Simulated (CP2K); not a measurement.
**GeH3O2F (SMILES [OH][GeH]([OH])[F]) at BLYP-D3(BJ)/DZVP-MOLOPT-SR-GTH (core potential)**

What is the vertical singlet–triplet gap of GeH3O2F at BLYP-D3(BJ)/DZVP-MOLOPT-SR-GTH (core potential)? 

The calculation is run with CP2K 2026.2.

3 further runs of the same task are left out: 1 that didn't finish, 2 set aside as unsound or not needed.

### Step 1. Starting point

GeH3O2F: 7 atoms, total charge 0, spin state singlet. As SMILES, `[OH][GeH]([OH])[F]`. Geometry: relaxed at PBE0-D4/def2-TZVP. This is one conformer, not always the lowest.

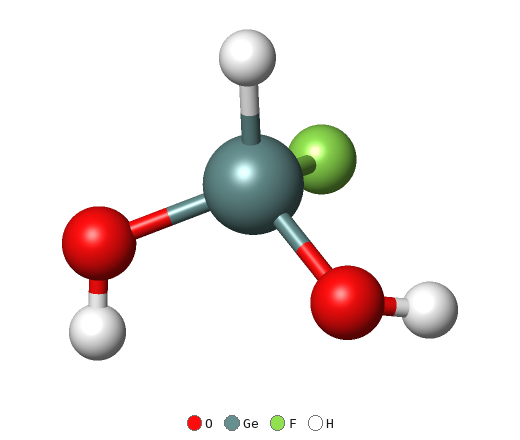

The structure, seen from a chosen angle (oxygen red, germanium teal, fluorine green, hydrogen white).

### Step 2. The energy at BLYP-D3(BJ)/DZVP-MOLOPT-SR-GTH (core potential)

calc.inp reads:

```
&GLOBAL
    PROJECT calc
    RUN_TYPE ENERGY
    PRINT_LEVEL MEDIUM
&END GLOBAL
&FORCE_EVAL
    METHOD QUICKSTEP
    &DFT
        BASIS_SET_FILE_NAME BASIS_MOLOPT
        POTENTIAL_FILE_NAME GTH_POTENTIALS
        &QS
            METHOD GPW
            EPS_DEFAULT 1.0E-10
        &END QS
        &MGRID
            CUTOFF 400
            REL_CUTOFF 50
            NGRIDS 4
        &END MGRID
        &POISSON
            PERIODIC NONE
            POISSON_SOLVER MULTIPOLE
        &END POISSON
        &SCF
            SCF_GUESS ATOMIC
            EPS_SCF 1.0E-06
            MAX_SCF 150
            ADDED_MOS 3
            &DIAGONALIZATION
                ALGORITHM STANDARD
            &END DIAGONALIZATION
            &MIXING
                METHOD BROYDEN_MIXING
                ALPHA 0.3
                NBUFFER 8
            &END MIXING
        &END SCF
        ! exchange and correlation
        &XC
            &XC_FUNCTIONAL BLYP
            &END XC_FUNCTIONAL
            &VDW_POTENTIAL
                POTENTIAL_TYPE PAIR_POTENTIAL
                &PAIR_POTENTIAL
                    TYPE DFTD3(BJ)
                    PARAMETER_FILE_NAME dftd3.dat
                    REFERENCE_FUNCTIONAL BLYP
                    R_CUTOFF 15
                &END PAIR_POTENTIAL
            &END VDW_POTENTIAL
        &END XC
        ! extra output
        &PRINT
            &MOMENTS
                PERIODIC F
                REFERENCE COM
                MAX_MOMENT 1
            &END MOMENTS
            &MO ON
                ENERGIES T
                OCCUPATION_NUMBERS T
                NDIGITS 6
                &EACH
                    QS_SCF 0
                &END EACH
                ADD_LAST NUMERIC
            &END MO
            &HIRSHFELD OFF
            &END HIRSHFELD
        &END PRINT
    &END DFT
    &SUBSYS
        &CELL
            ABC 10.1 9.4 10.1
            PERIODIC NONE
        &END CELL
        &COORD
            UNIT bohr
            O     -0.6668843     2.1548547    -1.6238417
            Ge    -0.2031456    -0.0506447     0.8171176
            O      2.8689822    -1.2396603     0.5812798
            F     -2.3816218    -2.4273532     0.2139170
            H     -2.2850568     1.9687167    -2.4262194
            H     -0.6262552     0.9180290     3.4912690
            H      3.4098218    -1.4526325    -1.1396938
        &END COORD
        &TOPOLOGY
            &CENTER_COORDINATES
            &END CENTER_COORDINATES
        &END TOPOLOGY
        &KIND O
            BASIS_SET DZVP-MOLOPT-SR-GTH-q6
            POTENTIAL GTH-BLYP-q6
        &END KIND
        &KIND Ge
            BASIS_SET DZVP-MOLOPT-SR-GTH-q4
            POTENTIAL GTH-BLYP-q4
        &END KIND
        &KIND F
            BASIS_SET DZVP-MOLOPT-SR-GTH-q7
            POTENTIAL GTH-BLYP-q7
        &END KIND
        &KIND H
            BASIS_SET DZVP-MOLOPT-SR-GTH-q1
            POTENTIAL GTH-BLYP-q1
        &END KIND
    &END SUBSYS
&END FORCE_EVAL
```

Command:

```console
$ OMP_NUM_THREADS=1 cp2k.psmp -i calc.inp > calc.out 2>&1
```

Output, cut to the lines that bear on the results:

```text
CP2K| version string:                                       CP2K version 2026.2
[...]
 GLOBAL| Method name                                                        CP2K
[...]
 GLOBAL| Run type                                                         ENERGY
[...]
 DFT| Spin restricted Kohn-Sham (RKS) calculation                            RKS
 DFT| Multiplicity                                                             1
[...]
 DFT| Charge                                                                   0
[...]
 FUNCTIONAL| BECKE88:
 FUNCTIONAL| LYP:
[...]
 QS| Method:                                                                 GPW
[...]
 QS| Density cutoff [a.u.]:                                                200.0
[...]
 QS| Relative density cutoff [a.u.]:                                        25.0
[...]
                             - Atoms:                                          7
[...]
                             - Spherical basis functions:                     67
[...]
 Number of electrons:                                                         26
[...]
     1 NoMix/Diag. 0.30E+00    0.7     1.01944079       -61.5621130539 -6.16E+01
[...]
    27 Broy./Diag. 0.30E+00    1.0     0.00000054       -62.0293280014 -4.31E-07
  *** SCF run converged in    27 steps ***
[...]
  Overlap energy of the core charge distribution:               0.00000134433839
  Self energy of the core charge distribution:               -160.66920753436790
  Core Hamiltonian energy:                                     45.61787817787523
  Hartree energy:                                              66.97620485670997
  Exchange-correlation energy:                                -13.94623285380913
  Dispersion energy:                                           -0.00797199210688
  Total energy:                                               -62.02932800136033
[...]
                     Mulliken Population Analysis
 #  Atom  Element  Kind  Atomic population                           Net charge
       1     O        1          6.505009                             -0.505009
       2     Ge       2          2.885376                              1.114624
       3     O        1          6.490633                             -0.490633
       4     F        3          7.467112                             -0.467112
       5     H        4          0.860292                              0.139708
       6     H        4          0.934380                              0.065620
       7     H        4          0.857198                              0.142802
 # Total charge                             26.000000                 -0.000000
[...]
  Dipole moment [Debye]
    X= -0.3853880E+00 Y=  0.9822916E+00 Z= -0.1738236E+00  Total=      1.0694089
 ENERGY| Total FORCE_EVAL ( QS ) energy [hartree]            -62.029328001360327
[...]
```

It took 28 s on 1 thread of Arm Neoverse V2, shared host; peak memory 1.4 GiB.

### Step 3. The triplet at the same level

qs.inp reads:

```
&GLOBAL
  PROJECT qs
  RUN_TYPE ENERGY
  PRINT_LEVEL MEDIUM
&END GLOBAL
&FORCE_EVAL
  METHOD Quickstep
  &DFT
    BASIS_SET_FILE_NAME BASIS_MOLOPT
    POTENTIAL_FILE_NAME GTH_POTENTIALS
    MULTIPLICITY 3
    SPIN_POLARIZED T
    &QS
      METHOD GPW
      EPS_DEFAULT 1.0E-10
    &END QS
    # real-space grids
    &MGRID
      CUTOFF 400
      REL_CUTOFF 50
      NGRIDS 4
    &END MGRID
    # cluster boundary conditions
    &POISSON
      PERIODIC NONE
      POISSON_SOLVER MULTIPOLE
    &END POISSON
    &SCF
      SCF_GUESS ATOMIC
      EPS_SCF 1.0E-06
      MAX_SCF 50
      &OT
        MINIMIZER CG
        PRECONDITIONER FULL_ALL
      &END OT
      &OUTER_SCF
        EPS_SCF 1.0E-06
        MAX_SCF 8
      &END OUTER_SCF
    &END SCF
    &XC
      &XC_FUNCTIONAL BLYP
      &END XC_FUNCTIONAL
      &VDW_POTENTIAL
        POTENTIAL_TYPE PAIR_POTENTIAL
        &PAIR_POTENTIAL
          TYPE DFTD3(BJ)
          PARAMETER_FILE_NAME dftd3.dat
          REFERENCE_FUNCTIONAL BLYP
          R_CUTOFF 15
        &END PAIR_POTENTIAL
      &END VDW_POTENTIAL
    &END XC
    &PRINT
      &MOMENTS
        PERIODIC F
        REFERENCE COM
        MAX_MOMENT 1
      &END MOMENTS
      &MO_CUBES
        NLUMO 3
        NHOMO -1
        WRITE_CUBE F
      &END MO_CUBES
      &HIRSHFELD OFF
      &END HIRSHFELD
    &END PRINT
  &END DFT
  # atoms, cell and kinds
  &SUBSYS
    # box in angstrom
    &CELL
      ABC 10.1 9.4 10.1
      PERIODIC NONE
    &END CELL
    &COORD
      O     -0.352900     1.140300    -0.859300
      Ge    -0.107500    -0.026800     0.432400
      O      1.518200    -0.656000     0.307600
      F     -1.260300    -1.284500     0.113200
      H     -1.209200     1.041800    -1.283900
      H     -0.331400     0.485800     1.847500
      H      1.804400    -0.768700    -0.603100
    &END COORD
    &TOPOLOGY
      &CENTER_COORDINATES
      &END CENTER_COORDINATES
    &END TOPOLOGY
    &KIND O
      BASIS_SET DZVP-MOLOPT-SR-GTH-q6
      POTENTIAL GTH-BLYP-q6
    &END KIND
    &KIND Ge
      BASIS_SET DZVP-MOLOPT-SR-GTH-q4
      POTENTIAL GTH-BLYP-q4
    &END KIND
    &KIND F
      BASIS_SET DZVP-MOLOPT-SR-GTH-q7
      POTENTIAL GTH-BLYP-q7
    &END KIND
    &KIND H
      BASIS_SET DZVP-MOLOPT-SR-GTH-q1
      POTENTIAL GTH-BLYP-q1
    &END KIND
  &END SUBSYS
&END FORCE_EVAL
```

Command:

```console
$ OMP_NUM_THREADS=1 cp2k.psmp -i qs.inp -o qs.out
```

Output, cut to the lines that bear on the results:

```text
CP2K| version string:                                       CP2K version 2026.2
[...]
 GLOBAL| Method name                                                        CP2K
[...]
 GLOBAL| Run type                                                         ENERGY
[...]
 DFT| Spin unrestricted (spin-polarized) Kohn-Sham calculation               UKS
 DFT| Multiplicity                                                             3
[...]
 DFT| Charge                                                                   0
[...]
 FUNCTIONAL| BECKE88:
 FUNCTIONAL| LYP:
[...]
 QS| Method:                                                                 GPW
[...]
 QS| Density cutoff [a.u.]:                                                200.0
[...]
 QS| Relative density cutoff [a.u.]:                                        25.0
[...]
                             - Atoms:                                          7
[...]
                             - Spherical basis functions:                     67
[...]
 Number of electrons:                                                         14
[...]
     1 OT CG       0.15E+00    1.5     0.11308390       -58.9843024274 -5.90E+01
[...]
    28 OT CG       0.13E+00    1.6     0.00000087       -61.7719228647 -2.58E-10
  *** SCF run converged in    28 steps ***
[...]
  Overlap energy of the core charge distribution:               0.00000134433809
  Self energy of the core charge distribution:               -160.66920753436790
  Core Hamiltonian energy:                                     45.93762782199180
  Hartree energy:                                              66.88108240783473
  Exchange-correlation energy:                                -13.91345491239452
  Dispersion energy:                                           -0.00797199207362
  Total energy:                                               -61.77192286467145
[...]
  Dipole moment [Debye]
    X=  0.2767594E+00 Y=  0.1331303E+01 Z= -0.6136156E+00  Total=      1.4918067
[...]
 WARNING : did not converge in ot_eigensolver
 number of iterations          299  exceeded maximum
 current gradient / target gradient   3.7397950974259327E-004  /    1.0000000000000001E-005
[...]
 HOMO - LUMO gap [eV] :    0.358847
 ENERGY| Total FORCE_EVAL ( QS ) energy [hartree]            -61.771922864671446
[...]
```

It took 3.2 min on 1 thread of Arm Neoverse V2, shared host; peak memory 1 GiB.

### Step 4. Outcome

Level: BLYP-D3(BJ)/DZVP-MOLOPT-SR-GTH (core potential).

| quantity | value |
| --- | --- |
| singlet: total energy | -62.02933 Eh |
| singlet: dipole moment | 1.07 D |
| singlet: HOMO energy | -7.53 eV |
| singlet: LUMO energy | -0.34 eV |
| singlet: HOMO–LUMO gap | 7.19 eV |
| singlet: dispersion energy | -20.93 kJ/mol |
| triplet: total energy | -61.77192 Eh |
| triplet: dipole moment | 1.49 D |
| triplet: HOMO energy (highest over α and β) | -0.88 eV |
| triplet: dispersion energy | -20.93 kJ/mol |
| triplet: ⟨S²⟩ | 2.006 |
| vertical energy of the triplet above the singlet | 7.004 eV |

At this shape the triplet lies 7.00 eV (676 kJ/mol) above the singlet.
